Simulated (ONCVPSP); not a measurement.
## Pseudopotential generation for Yb

- system: ytterbium (Yb, Z = 70), core [Kr] 4d10 4f13, reference valence 5s2 5p6 5d1 6s2, valence charge 11.
- method: ONCV potential, PBEsol, scalar-relativistic, made with ONCVPSP 4.0.1

## Input file
```
# ATOM AND REFERENCE CONFIGURATION
# atsym  z   nc   nv     iexc    psfile
  Yb 70.00   10    4  -116133      upf
#
#   n    l    f
    1    0    2.00
    2    0    2.00
    2    1    6.00
    3    0    2.00
    3    1    6.00
    3    2   10.00
    4    0    2.00
    4    1    6.00
    4    2   10.00
    4    3   13.00
    5    0    2.00
    5    1    6.00
    5    2    1.00
    6    0    2.00
#
# PSEUDOPOTENTIAL AND OPTIMIZATION
# lmax
    2
#
#   l,   rc,      ep,       ncon, nbas, qcut
    0    2.15    0.00    4    8    7.00
    1    2.28    0.00    4    8    5.60
    2    3.00    0.00    4    9    4.90
#
# LOCAL POTENTIAL
# lloc, lpopt,  rc(5),   dvloc0
    4    4    1.00    2.00
#
# VANDERBILT-KLEINMAN-BYLANDER PROJECTORs
# l, nproj, debl
    0    2    1.60
    1    1    4.00
    2    2    3.40
#
# MODEL CORE CHARGE
# icmod, fcfact, rcfact
    0    0.00    0.00
#
# LOG DERIVATIVE ANALYSIS
# epsh1, epsh2, depsh
   -4.00    5.00    0.02
#
# OUTPUT GRID
# rlmax, drl
    6.00    0.01
#
# TEST CONFIGURATIONS
# ncnf
    4
# nvcnf
#   n    l    f
    4
    5    0    2.00
    5    1    6.00
    5    2    1.00
    6    0    1.00
#
    4
    5    0    2.00
    5    1    6.00
    5    2    1.00
    6    0    0.00
#
    4
    5    0    2.00
    5    1    6.00
    5    2    0.00
    6    0    0.00
#
    5
    5    0    2.00
    5    1    6.00
    5    2    0.00
    6    0    2.00
    6    1    1.00
#
```

Hardware: 1 CPU thread, shared host.

Launched with:
```bash
oncvpsp.x < Yb.dat > Yb.out
```

## Output (extracts)
```
ONCVPSP  (Optimized Norm-Conservinng Vanderbilt PSeudopotential)
scalar-relativistic version 4.0.1

#   n    l    f        energy (Ha)
    1    0    2.00    -2.2501232E+03
    2    0    2.00    -3.8146320E+02
    2    1    6.00    -3.3624432E+02
    3    0    2.00    -8.6207270E+01
    3    1    6.00    -7.2579571E+01
    3    2   10.00    -5.5986392E+01
    4    0    2.00    -1.7177459E+01
    4    1    6.00    -1.2699769E+01
    4    2   10.00    -6.8084253E+00
    4    3   13.00    -3.5432974E-01
    5    0    2.00    -2.1817210E+00
    5    1    6.00    -1.1406390E+00
    5    2    1.00    -6.9092704E-02
    6    0    2.00    -1.6873916E-01

Reference configufation results
  iterations    39
  all-electron total energy (Ha)   -1.40552501D+04

Begin loop to  construct optimized pseudo wave functions
and semi-local pseudopoentials for all angular momenta

Calculating optimized projector #   1

 for l=   0

    Fraction of norm inside rc  0.977666
    Optimizing pswf for qcut=   7.00 a_B^-1,  ecut=  24.53 Ha
    Residual kinetic energy error=  2.16D-08 Ha

    Energy error per electron        Cutoff
         Ha          eV             Ha
         0.01000     0.27211        9.31
         0.00100     0.02721       13.57
         0.00010     0.00272       16.66
         0.00001     0.00027       19.19

Calculating optimized projector #   2

 for l=   0

    Fraction of norm inside rc  0.087982
    Optimizing pswf for qcut=   7.00 a_B^-1,  ecut=  24.53 Ha
    Residual kinetic energy error=  4.18D-08 Ha

    Energy error per electron        Cutoff
         Ha          eV             Ha
         0.01000     0.27211        4.29
         0.00100     0.02721       12.47
         0.00010     0.00272       16.21
         0.00001     0.00027       19.25

Calculating optimized projector #   1

 for l=   1

    Fraction of norm inside rc  0.939330
    Optimizing pswf for qcut=   5.61 a_B^-1,  ecut=  15.73 Ha
    Residual kinetic energy error=  5.54D-08 Ha

    Energy error per electron        Cutoff
         Ha          eV             Ha
         0.01000     0.27211        7.18
         0.00100     0.02721        9.46
         0.00010     0.00272       11.33
         0.00001     0.00027       12.92

   Wellstate for l =  2  n =  9
     eigenvalue =   3.3309
     asymptotic potential =   3.8309
     half-point radius =  5.4498

Calculating optimized projector #   1

 for l=   2

    Fraction of norm inside rc  0.625428
    Optimizing pswf for qcut=   4.90 a_B^-1,  ecut=  12.00 Ha
    Residual kinetic energy error=  8.75D-07 Ha

    Energy error per electron        Cutoff
         Ha          eV             Ha
         0.01000     0.27211        6.08
         0.00100     0.02721        8.06
         0.00010     0.00272        9.54
         0.00001     0.00027       10.91

Calculating optimized projector #   2

 for l=   2

    Fraction of norm inside rc  0.153818
    Optimizing pswf for qcut=   4.90 a_B^-1,  ecut=  12.00 Ha
    Residual kinetic energy error=  2.15D-04 Ha

    Energy error per electron        Cutoff
         Ha          eV             Ha
         0.01000     0.27211        8.87
         0.00100     0.02721       10.96
         0.00010     0.00272       14.23
         0.00001     0.00027       39.73

Construct Vanderbilt / Kleinmman-Bylander projectors

B matrix Hermiticity error, ll=   0
   1   2    1.9827E-04

  Orthonormal projector coefficients  1.0442E+01  1.6846E+00

B matrix Hermiticity error, ll=   2
   1   2   -1.1444E-04

  Orthonormal projector coefficients  4.5364E+00 -8.7455E-01

Pseudoatom total energy  -41.175028

Diagnostic tests using Vanderbilt-Kleinman-Bylander pseudopotentials
  1 or more projectors used as specified by nproj input data

   l    rcore       rmatch      e in        delta e   norm test  slope test

   0   2.1528477   2.2182128  -2.1817210   0.0000013   1.0001696   1.0001557
   0   2.1528477   2.2182128  -0.1687392   0.0000011   1.0000226   1.0000184

   1   2.2855625   2.3549572  -1.1406390  -0.0000002   0.9999991   0.9999986

   2   3.0095407   3.1009169  -0.0690927  -0.0000001   1.0000057   1.0000059
   2   3.0095407   3.1009169   3.3309073   0.0000229   0.9999993   0.9999993

 Testing for bound ghosts
   n   l    E NL Schr. Eq   E Basis Diag.   E Cutoff

   1   0       -2.181720       -2.181711     57.23
   2   0       -0.168738       -0.147386     57.23

   2   1       -1.140639       -1.140611     42.93

   3   2       -0.069093       -0.067769     48.90

 Testing for highly-localized positive-energy ghosts
       l    <radius>/rc     E Basis Diag.   E Cutoff

       0        0.426518        3.245194     57.23  WARNING - GHOST(+)

Test configuration 0

   n   l     f        eae           eps        diff
   1   0  2.0000-2250.12322273
   2   0  2.0000 -381.46319550
   2   1  6.0000 -336.24432297
   3   0  2.0000  -86.20727010
   3   1  6.0000  -72.57957082
   3   2 10.0000  -55.98639235
   4   0  2.0000  -17.17745903
   4   1  6.0000  -12.69976883
   4   2 10.0000   -6.80842533
   4   3 13.0000   -0.35432974
   5   0  2.0000   -2.18172100   -2.18171971    1.29D-06
   5   1  6.0000   -1.14063895   -1.14063915   -2.00D-07
   5   2  1.0000   -0.06909270   -0.06909275   -5.01D-08
   6   0  2.0000   -0.16873916   -0.16873806    1.10D-06

    Total energies and differences
      AE_ref= -1.40552501D+04  AE_tst= -1.40552501D+04  dif=  0.00D+00
      PS_ref= -4.11750283D+01  PS_tst= -4.11750283D+01  dif= -3.48D-13
      PSP excitation error=  3.48D-13

Test configuration 1

   n   l     f        eae           eps        diff
   1   0  2.0000-2250.37051633
   2   0  2.0000 -381.70917045
   2   1  6.0000 -336.49037334
   3   0  2.0000  -86.45286522
   3   1  6.0000  -72.82517442
   3   2 10.0000  -56.23197807
   4   0  2.0000  -17.42317944
   4   1  6.0000  -12.94551671
   4   2 10.0000   -7.05415779
   4   3 13.0000   -0.59998883
   5   0  2.0000   -2.42774608   -2.43040856   -2.66D-03
   5   1  6.0000   -1.38659021   -1.38846119   -1.87D-03
   5   2  1.0000   -0.29356763   -0.29394724   -3.80D-04
   6   0  1.0000   -0.37077151   -0.37063707    1.34D-04

    Total energies and differences
      AE_ref= -1.40552501D+04  AE_tst= -1.40549825D+04  dif=  2.68D-01
      PS_ref= -4.11750283D+01  PS_tst= -4.09074181D+01  dif=  2.68D-01
      PSP excitation error= -3.10D-05

Test configuration 2

   n   l     f        eae           eps        diff
   1   0  2.0000-2250.66270085
   2   0  2.0000 -381.99938258
   2   1  6.0000 -336.78071558
   3   0  2.0000  -86.74204258
   3   1  6.0000  -73.11437013
   3   2 10.0000  -56.52121291
   4   0  2.0000  -17.71269873
   4   1  6.0000  -13.23514164
   4   2 10.0000   -7.34385613
   4   3 13.0000   -0.88953147
   5   0  2.0000   -2.71812985   -2.72532541   -7.20D-03
   5   1  6.0000   -1.67543523   -1.68045370   -5.02D-03
   5   2  1.0000   -0.55296643   -0.55348640   -5.20D-04

    Total energies and differences
      AE_ref= -1.40552501D+04  AE_tst= -1.40545030D+04  dif=  7.47D-01
      PS_ref= -4.11750283D+01  PS_tst= -4.04284315D+01  dif=  7.47D-01
      PSP excitation error=  4.93D-04

Test configuration 3

psatom: WARNING lschvkbb convergence error n,l,iter=   3   2   3
ea(ii),et,emin,emax -6.909275E-02 -7.600203E-02 -7.600203E-02 -7.600203E-02
run_config: WARNING for fully non-local PS atom, stg. 1
 WARNING no output for configuration 4

Test configuration 4

   n   l     f        eae           eps        diff
   1   0  2.0000-2250.23726075
   2   0  2.0000 -381.57973845
   2   1  6.0000 -336.36079742
   3   0  2.0000  -86.32205899
   3   1  6.0000  -72.69437201
   3   2 10.0000  -56.10158328
   4   0  2.0000  -17.29301569
   4   1  6.0000  -12.81565379
   4   2 10.0000   -6.92489974
   4   3 13.0000   -0.47109639
   5   0  2.0000   -2.30082253   -2.29613080    4.69D-03
   5   1  6.0000   -1.25406169   -1.24992116    4.14D-03
   6   0  2.0000   -0.21806911   -0.21582883    2.24D-03
   6   1  1.0000   -0.07988655   -0.08190492   -2.02D-03

    Total energies and differences
      AE_ref= -1.40552501D+04  AE_tst= -1.40552090D+04  dif=  4.12D-02
      PS_ref= -4.11750283D+01  PS_tst= -4.11378373D+01  dif=  3.72D-02
      PSP excitation error=  3.96D-03
```

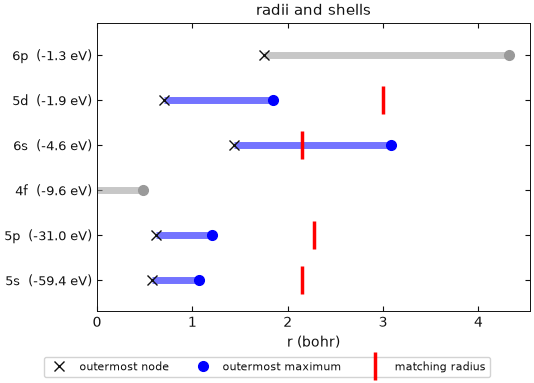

**Figure 1.** Outer shells of the all-electron reference atom: each bar runs from the outermost node (or the nucleus) to the outermost maximum of u(r); the tick is the radius chosen for the pseudo-wave. Shells without a tick have no pseudo-wave of their own. Levels, nodes and maxima are from ld1.x, scalar-relativistic.

- Radii against the shells: 5s: 2.15 bohr, outside the maximum; 5p: 2.28 bohr, outside the maximum; 6s: 2.15 bohr, between node and maximum; 5d: 3.00 bohr, outside the maximum.

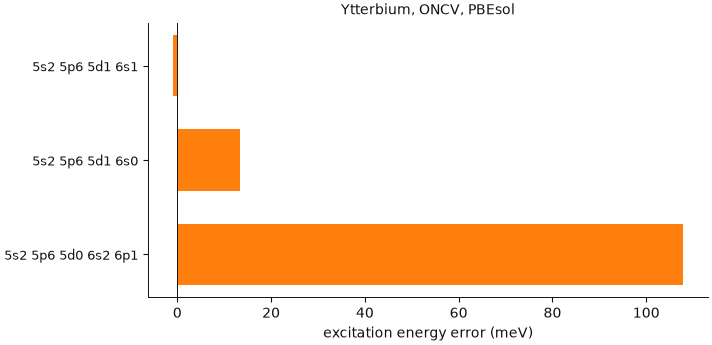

**Figure 2.** Errors, all-electron minus pseudo, of the energies of valence configurations relative to the unpolarised reference 5s2 5p6 5d1 6s2. Not all tests gave a result: 1 of 4 tests not solved.

- Worst configuration: 5s2 5p6 5d0 6s2 6p1 (neutral): the error is +108 meV on an all-electron energy of +1.12 eV relative to the reference, or 9.6 %.
- Configurations within 10 meV and within 50 meV: 1 and 2 of 3.
- Errors in meV: 5s2 5p6 5d1 6s1: -0.8; 5s2 5p6 5d1 6s0: +13; 5s2 5p6 5d0 6s2 6p1: +108.

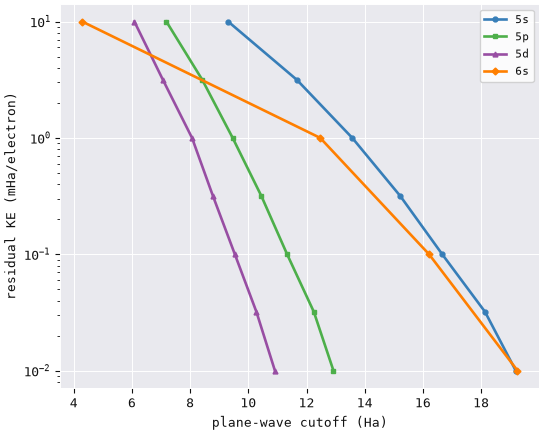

**Figure 3.** Residual kinetic energy of the pseudo-waves (the first of each channel, and further valence shells) beyond the plane-wave cutoff, as the generator prints it.

- Cutoffs for 1 mHa per electron: 5s: 14 Ha; 6s: 12 Ha; 5p: 9.5 Ha; 5d: 8.1 Ha.
- Cutoffs for the occupied states: 14 Ha for 1 mHa and 17 Ha for 0.1 mHa per electron. The first is set by 5s.

## Results in brief

- outcome: generated, with a spurious state above the valence levels
- cutoffs needed: 14 Ha and 17 Ha (the cutoffs at which the residual kinetic energy of the hardest occupied pseudo-wave falls to 1 and 0.1 mHa per electron)
- ghost test: no bound ghost flagged; GHOST(+) flagged for s at 88.3 eV
- configuration tests: 1 of 4 tests not solved
- largest excitation error among the tests solved: +108 meV (all-electron minus pseudo) for 5s2 5p6 5d0 6s2 6p1
- clearest signs, in the scattering phases, of states that the all-electron atom lacks: s near 3.2 Ha
- range over which the phases arctan(r R′/R) at the test radius agree within 0.05 rad (a looser test near the poles than one of phase shifts): s: up to about 3.0 Ha; p: up to about 0.0 Ha; d: up to about 0.8 Ha; f: not judged, local potential alone
- wall time: 8.9 s

## Notes

The scattering phases show an s state near 3.2 Ha, 3.4 Ha above the channel's reference energy, that the all-electron atom lacks; it spoils states at that energy. The scattering phases part by more than π/2 and stay apart in p from about 3.3 Ha: a level there is either far displaced or one that only the pseudo-atom has. Warnings of the program, in the generation or the tests: psatom: WARNING lschvkbb convergence error n,l,iter= 3 2 3. The open f shell is frozen into the core, so the potential fits one valence alone and carries no f magnetism.
